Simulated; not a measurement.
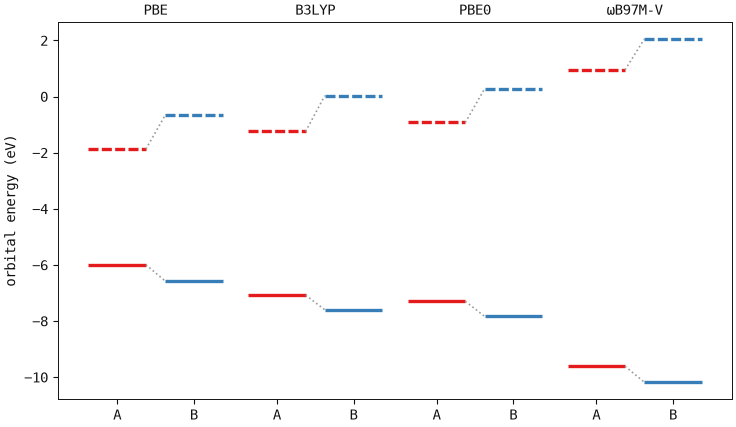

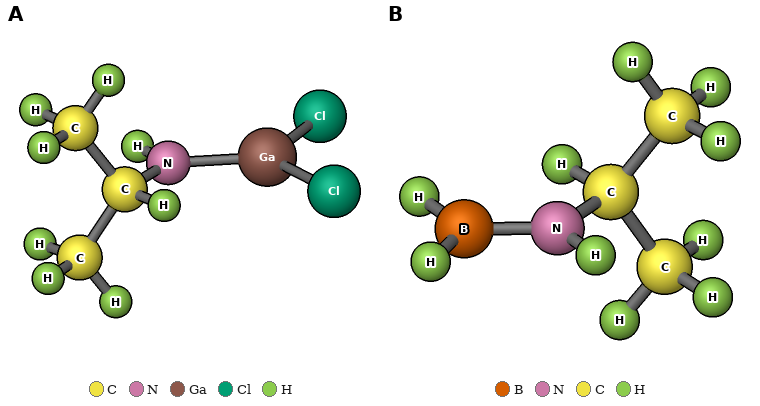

One change: A, C₃H₈Cl₂GaN (SMILES CC(C)[NH][Ga]([Cl])[Cl]), becomes B, C₃H₁₀BN (SMILES BNC(C)C). GaCl₂ (bound through Ga) on N is replaced by BH₂. HOMO (solid) and LUMO (dashed) computed in def2-TZVPP at PBE0-D4/def2-TZVP geometries, both minima by their frequencies, gas phase. Empty levels above zero depend strongly on the basis.

> What does the change do to HOMO and LUMO?

PBE: the HOMO falls by 0.58 eV, the LUMO rises by 1.20 eV, and the separation goes from 4.12 to 5.90 eV. B3LYP: the HOMO falls by 0.52 eV, the LUMO rises by 1.28 eV, and the separation goes from 5.83 to 7.63 eV. PBE0: the HOMO falls by 0.53 eV, the LUMO rises by 1.20 eV, and the separation goes from 6.37 to 8.10 eV. ωB97M-V: the HOMO falls by 0.56 eV, the LUMO rises by 1.09 eV, and the separation goes from 10.57 to 12.21 eV.

> Do the functionals agree on the effect?

They agree on the direction for both levels; the HOMO shift lies between −0.58 and −0.52 eV and the LUMO shift between 1.09 and 1.28 eV, while the separations themselves differ by up to 6.4 eV between functionals.

Caveats: one conformer of each flexible molecule.
